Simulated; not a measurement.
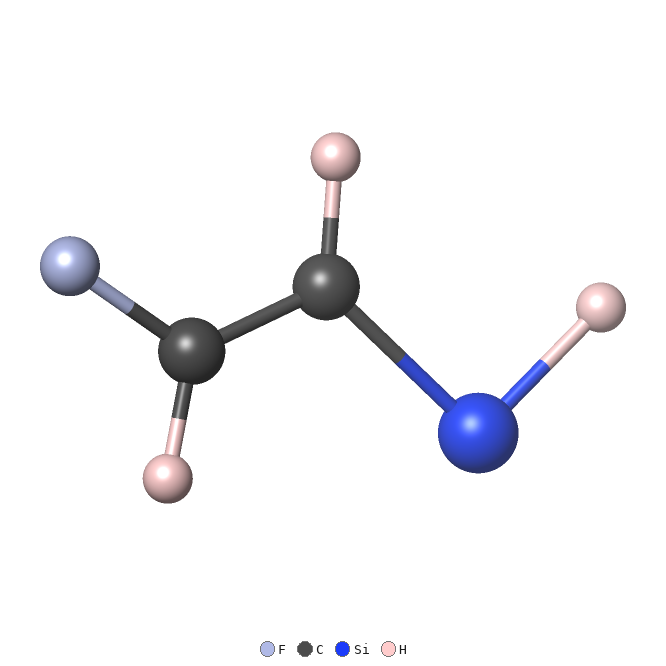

The picture shows a molecular structure as a ball-and-stick model. Every bond is drawn as one stick, whatever its order.

Computed geometry: PBE0-D4/def2-TZVP optimisation. No frequency run is at hand to confirm it as a minimum.

Which formula does it have?

C2H3FSi, 7 atoms: 2 carbon, 3 hydrogen, 1 fluorine and 1 silicon.

What is the point group of this geometry?

Cs.

The parts below concern this one geometry. Atoms keep their numbers from picture to picture.

### Charges

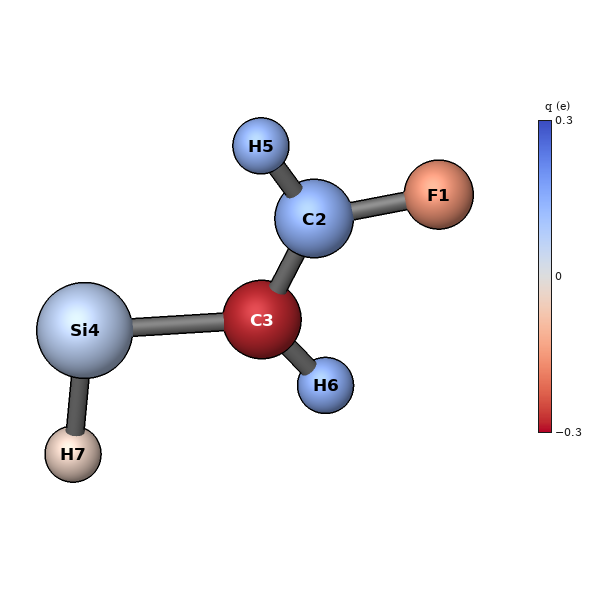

Atoms are coloured by their Mulliken charges. No frequency run is at hand to confirm it as a minimum. Method: RKS PBE0-D4/def2-TZVP.

Which atom carries the highest charge (most positive or least negative)?

C2, H6 (0.14 e).

And the lowest?

C3 (−0.28 e).

List the Mulliken charges.

```tsv
atom	value (e)
F1	−0.15
C2	0.14
C3	−0.28
Si4	0.06
H5	0.13
H6	0.14
H7	−0.04
```

### Dipole moment

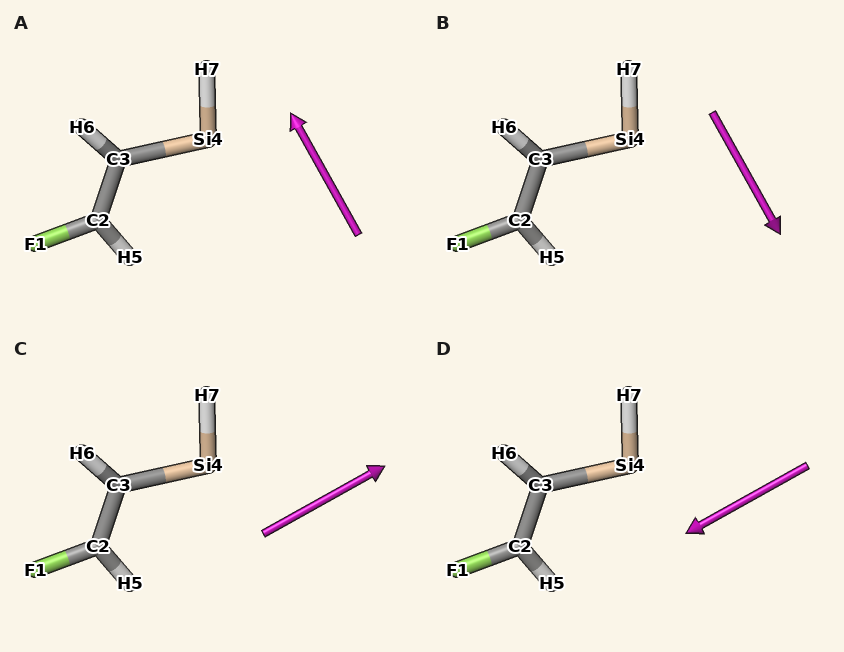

The same molecule four times, each with an arrow. No frequency run is at hand to confirm it as a minimum. Level of theory: RKS PBE0-D4/def2-TZVP.

Which arrow points along the dipole moment, from the negative to the positive end?

D. The dipole moment is 0.51 D; it points from the side of H7 to the side of F1 (the outermost atoms at the two ends).

### Electronic properties

No frequency run is at hand to confirm it as a minimum. Properties computed with RKS PBE0-D4/def2-TZVPP.

Predict the main results.

- HOMO energy (Kohn–Sham orbital): −6.56 eV
- LUMO energy (Kohn–Sham orbital): −2.71 eV
- HOMO–LUMO gap: 3.86 eV
- dispersion correction: −10.6 kJ/mol

Mulliken values depend strongly on the basis set and can even reverse the polarity of a bond.

Wall time of the runs with 7 atoms in the input: PBE0-D4/def2-TZVPP, 2.4 s; PBE0-D4/def2-TZVP, 18 s. They ran on 2 threads of Arm Neoverse V2. Launch command: `dft run in.yaml --threads 2 --pin off --events-out ev --progress --plain --max-ram 4352MiB`. This isn't a like-for-like benchmark. The hosts were shared, so the times are rough. The program was a development build.
